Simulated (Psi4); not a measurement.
**Run report: CH4S2, single-point calculation**

The run: single-point calculation of CH4S2, SMILES CSS. Method and program: TPSSh/aug-cc-pVDZ, RKS (Psi4 1.11).

The geometry comes from this level: PBE0-D4/def2-TZVP.

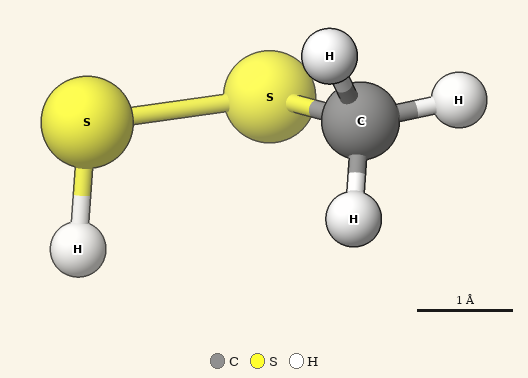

**Figure 1.** The input geometry (ball-and-stick view, seen at a tilt).

**Input (ch4s2_ase.py)**
```python
import numpy as np
from ase.calculators.psi4 import Psi4
from ase.io import read

mol = read('ch4s2.xyz')
calc = Psi4(atoms=mol, method='tpssh', basis='aug-cc-pVDZ', memory='1600MB', num_threads=1, charge=0, multiplicity=1, label='ch4s2')
calc.psi4.set_options({'puream': True, 'e_convergence': 1e-09, 'd_convergence': 1e-08, 'scf_type': 'pk', 'dft_radial_points': 99, 'dft_spherical_points': 590})
mol.calc = calc

print(f'energy: {mol.get_potential_energy():.6f} eV')
```

**File ch4s2.xyz**
```
7
CH4S2
C     -0.757700     0.531000    -0.254500
S      0.410700     0.313400     1.100600
S      1.938900    -0.712100     0.227800
H     -1.170500    -0.425600    -0.574100
H     -0.285300     1.039300    -1.094100
H     -1.562500     1.156200     0.139800
H      1.487600    -1.970200     0.408600
```

Run as:
```bash
python ch4s2_ase.py
```

**Log**
```
=> Loading Basis Set <=

    Name: AUG-CC-PVDZ
    Role: ORBITAL
    Keyword: BASIS

         ---------------------------------------------------------
                                   SCF
                              RKS Reference
                        1 Threads,   1525 MiB Core
         ---------------------------------------------------------

  ==> Geometry <==

    Molecular point group: c1
    Full point group: C1

    Geometry (in Angstrom), charge = 0, multiplicity = 1:

       Center              X                  Y                   Z               Mass
    ------------   -----------------  -----------------  -----------------  -----------------
         C           -1.564028776143     0.613239396588    -0.733261175815    12.000000000000
         S           -0.395628776143     0.395639396588     0.621838824185    31.972071174400
         S            1.132571223857    -0.629860603412    -0.250961175815    31.972071174400
         H           -1.976828776143    -0.343360603412    -1.052861175815     1.007825032230
         H           -1.091628776143     1.121539396588    -1.572861175815     1.007825032230
         H           -2.368828776143     1.238439396588    -0.338961175815     1.007825032230
         H            0.681271223857    -1.887960603412    -0.070161175815     1.007825032230

  Running in c1 symmetry.

  Rotational constants: A =      0.57268  B =      0.14812  C =      0.12342 [cm^-1]
  Rotational constants: A =  17168.62997  B =   4440.65143  C =   3699.89968 [MHz]
  Nuclear repulsion =  150.145612430684537

  Charge       = 0
  Multiplicity = 1
  Electrons    = 42
  Nalpha       = 21
  Nbeta        = 21

  ==> Algorithm <==

  SCF Algorithm Type is PK.
  DIIS enabled.
  MOM disabled.
  Fractional occupation disabled.
  Guess Type is SAD.
  Energy threshold   = 1.00e-09
  Density threshold  = 1.00e-08
  Integral threshold = 1.00e-12

  ==> Primary Basis <==

  Basis Set: AUG-CC-PVDZ
    Blend: AUG-CC-PVDZ
    Number of shells: 51
    Number of basis functions: 113
    Number of Cartesian functions: 119
    Spherical Harmonics?: true
    Max angular momentum: 2

  ==> DFT Potential <==

   => LibXC <=

    Version 7.1.2

   => Composite Functional: TPSSH <=

    TPSSh Hyb-GGA Exchange-Correlation Functional

    Deriv               =              1
    GGA                 =           TRUE
    Meta                =           TRUE

    Exchange Hybrid     =           TRUE
    MP2 Hybrid          =          FALSE

   => Exchange Functionals <=

    0.9000   Tao, Perdew, Staroverov & Scuseria

   => Exact (HF) Exchange <=

    0.1000               HF

   => Correlation Functionals <=

    1.0000   Tao, Perdew, Staroverov & Scuseria

   => LibXC Density Thresholds  <==

    XC_HYB_MGGA_XC_TPSSH:  1.00E-15

   => Molecular Quadrature <=

    Radial Scheme          =       TREUTLER
    Pruning Scheme         =           NONE
    Nuclear Scheme         =       TREUTLER

    Blocking Scheme        =         OCTREE
    BS radius alpha        =              1
    Pruning alpha          =              1
    Radial Points          =             99
    Spherical Points       =            590
    Total Points           =         392866
    Total Blocks           =           2862
    Max Points             =            256
    Max Functions          =            113
    Weights Tolerance      =       1.00E-15

  ==> Integral Setup <==

  Using in-core PK algorithm.
   Calculation information:
      Number of atoms:                   7
      Number of AO shells:              51
      Number of primitives:            159
      Number of atomic orbitals:       119
      Number of basis functions:       113

      Integral cutoff                 1.00e-12
      Number of threads:                 1

  Performing in-core PK
  Using 41492922 doubles for integral storage.
  We computed 878370 shell quartets total.
  Whereas there are 879801 unique shell quartets.

  ==> DiskJK: Disk-Based J/K Matrices <==

    J tasked:                  Yes
    K tasked:                  Yes
    wK tasked:                  No
    Memory [MiB]:             1029
    Schwarz Cutoff:          1E-12

  Cached 3.6% of DFT collocation blocks in 0.110 [GiB].

  Minimum eigenvalue in the overlap matrix is 5.6058872612E-04.
  Reciprocal condition number of the overlap matrix is 5.8551723720E-05.
    Using symmetric orthogonalization.

  ==> Pre-Iterations <==

  SCF Guess: Superposition of Atomic Densities via on-the-fly atomic UHF (no occupation information).

   -------------------------
    Irrep   Nso     Nmo
   -------------------------
     A        113     113
   -------------------------
    Total     113     113
   -------------------------

  ==> Iterations <==

                        Total Energy        Delta E     RMS |[F,P]|

   @RKS iter SAD:  -836.64608815796726   -8.36646e+02   0.00000e+00
   @RKS iter   1:  -836.68446085631513   -3.83727e-02   6.17225e-03 ADIIS/DIIS
   @RKS iter   2:  -836.47832946062056    2.06131e-01   7.54599e-03 ADIIS/DIIS
   @RKS iter   3:  -836.93835130683669   -4.60022e-01   9.19917e-04 ADIIS/DIIS
   @RKS iter   4:  -836.94408927836037   -5.73797e-03   4.34584e-04 ADIIS/DIIS
   @RKS iter   5:  -836.94560579995834   -1.51652e-03   1.41001e-04 ADIIS/DIIS
   @RKS iter   6:  -836.94576928612400   -1.63486e-04   2.76470e-05 DIIS
   @RKS iter   7:  -836.94577551725388   -6.23113e-06   8.99810e-06 DIIS
   @RKS iter   8:  -836.94577616316099   -6.45907e-07   2.30215e-06 DIIS
   @RKS iter   9:  -836.94577620847383   -4.53128e-08   2.85188e-07 DIIS
   @RKS iter  10:  -836.94577620914140   -6.67569e-10   8.95364e-08 DIIS
   @RKS iter  11:  -836.94577620921098   -6.95763e-11   1.61134e-08 DIIS
   @RKS iter  12:  -836.94577620921336   -2.38742e-12   3.90184e-09 DIIS
  Energy and wave function converged.

  ==> Post-Iterations <==

   Electrons on quadrature grid:
      Ntotal   =   41.9999991080 ; deviation = -8.920e-07

    Orbital Energies [Eh]
    ---------------------

    Doubly Occupied:

       1A    -88.760435     2A    -88.757582     3A    -10.157163
       4A     -7.892882     5A     -7.889601     6A     -5.845001
       7A     -5.842357     8A     -5.840507     9A     -5.837149
      10A     -5.833042    11A     -5.829187    12A     -0.803405
      13A     -0.712630    14A     -0.599123    15A     -0.443135
      16A     -0.424943    17A     -0.406212    18A     -0.370697
      19A     -0.326458    20A     -0.248178    21A     -0.232965

    Virtual:

      22A     -0.040715    23A     -0.016592    24A     -0.000095
      25A      0.021804    26A      0.025738    27A      0.034715
      28A      0.052005    29A      0.063939    30A      0.070457
      31A      0.074191    32A      0.084984    33A      0.094377
      34A      0.103634    35A      0.115743    36A      0.117975
      37A      0.124222    38A      0.134341    39A      0.139823
      40A      0.148089    41A      0.165996    42A      0.186681
      43A      0.199911    44A      0.218709    45A      0.237783
      46A      0.269106    47A      0.286162    48A      0.297139
      49A      0.333792    50A      0.335073    51A      0.340587
      52A      0.353796    53A      0.371903    54A      0.389890
      55A      0.393795    56A      0.410737    57A      0.419789
      58A      0.438172    59A      0.449680    60A      0.453081
      61A      0.472631    62A      0.485708    63A      0.501036
      64A      0.510773    65A      0.527851    66A      0.559232
      67A      0.562604    68A      0.576082    69A      0.617483
      70A      0.647910    71A      0.714732    72A      0.716059
      73A      0.754509    74A      0.770577    75A      0.788174
      76A      0.827546    77A      0.862311    78A      0.868448
      79A      0.881065    80A      0.910051    81A      0.933257
      82A      0.954927    83A      0.977606    84A      1.002273
      85A      1.021844    86A      1.026491    87A      1.061031
      88A      1.066190    89A      1.110315    90A      1.149999
      91A      1.185181    92A      1.207655    93A      1.257534
      94A      1.336810    95A      1.530001    96A      1.556649
      97A      1.575629    98A      1.624060    99A      1.655041
     100A      1.768987   101A      1.805131   102A      1.831726
     103A      1.874563   104A      1.945262   105A      1.947919
     106A      1.956071   107A      2.096026   108A      2.202021
     109A      2.248395   110A      2.259101   111A      2.522587
     112A      2.619867   113A      2.658249

    Final Occupation by Irrep:
              A
    DOCC [    21 ]
    NA   [    21 ]
    NB   [    21 ]

  @RKS Final Energy:  -836.94577620921336

   => Energetics <=

    Nuclear Repulsion Energy =            150.1456124306845368
    One-Electron Energy =               -1452.1847249186580484
    Two-Electron Energy =                 517.7724094172673404
    DFT Exchange-Correlation Energy =     -52.6790731385073343
    Empirical Dispersion Energy =           0.0000000000000000
    VV10 Nonlocal Energy =                  0.0000000000000000
    Total Energy =                       -836.9457762092133635

Computation Completed

Properties will be evaluated at   0.000000,   0.000000,   0.000000 [a0]

Properties computed using the SCF density matrix

 Multipole Moments:

 ------------------------------------------------------------------------------------
     Multipole            Electronic (a.u.)      Nuclear  (a.u.)        Total (a.u.)
 ------------------------------------------------------------------------------------

 L = 1.  Multiply by 2.5417464519 to convert [e a0] to [Debye]
 Dipole X            :          3.8688232           -4.4391719           -0.5703487
 Dipole Y            :         -0.2927946            0.1144317           -0.1783629
 Dipole Z            :          2.4492657           -2.8352872           -0.3860215
 Magnitude           :                                                    0.7114237

 ------------------------------------------------------------------------------------

	total time  =         46 seconds =       0.77 minutes
```

**Standard output**
```
energy: -22774.454598 eV
```

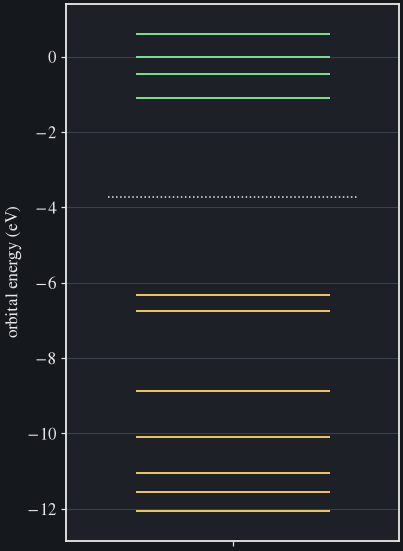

**Figure 2.** Orbital energies near the frontier; the dotted line parts filled from empty levels, and levels within 0.02 eV of each other stand side by side. Highest filled −6.34 eV, lowest empty −1.11 eV, 5.23 eV apart.

**Results in brief**

| quantity | value |
| --- | --- |
| outcome | converged |
| total energy | −836.945776 hartree |
| basis functions | 113 |
| HOMO | −6.34 eV |
| LUMO | −1.11 eV |
| dipole moment | 1.81 D |
| hardware | 1 thread of Intel Xeon (Granite Rapids), 64 GiB of memory available, shared host |
| wall time | 47 s |
| peak memory | 0.78 GiB |
